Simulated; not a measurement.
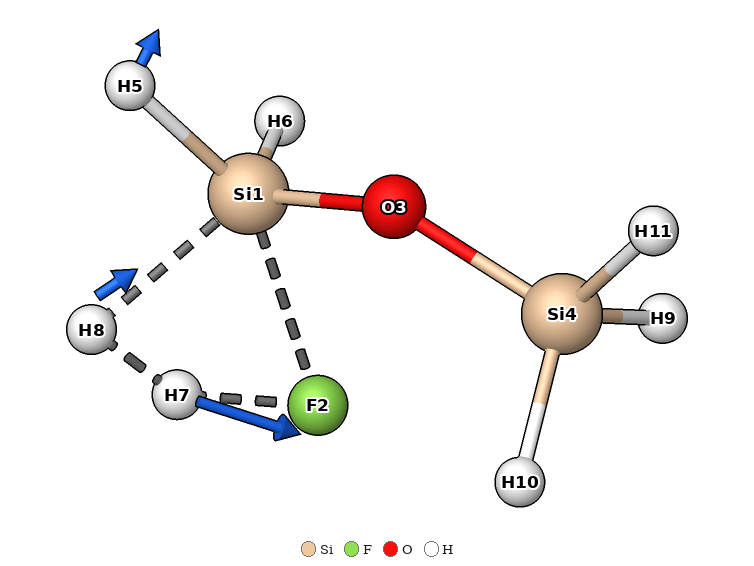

The arrows show one normal mode. Broken sticks mark bonds that form or break. Harmonic vibrations computed with RKS PBE0-D4/def2-TZVP at a stationary point of the same level. It is a saddle point of order 1.

Estimate its harmonic wavenumber.

1069i cm⁻¹; it is mode 1 of 27 counted from the lowest. It is the reaction coordinate: Si1–H8 forms (1.70 Å), F2–H7 forms (1.21 Å), Si1–F2 breaks (1.98 Å), H7–H8 breaks (0.97 Å), or the reverse.

Time and hardware: the PBE0-D4/def2-TZVP vibrational analysis behind this (11 atoms in its input) needed 1.8 min of wall time on 4 threads of Arm Neoverse V1. The host was shared, so the time is rough. The program was a development build.
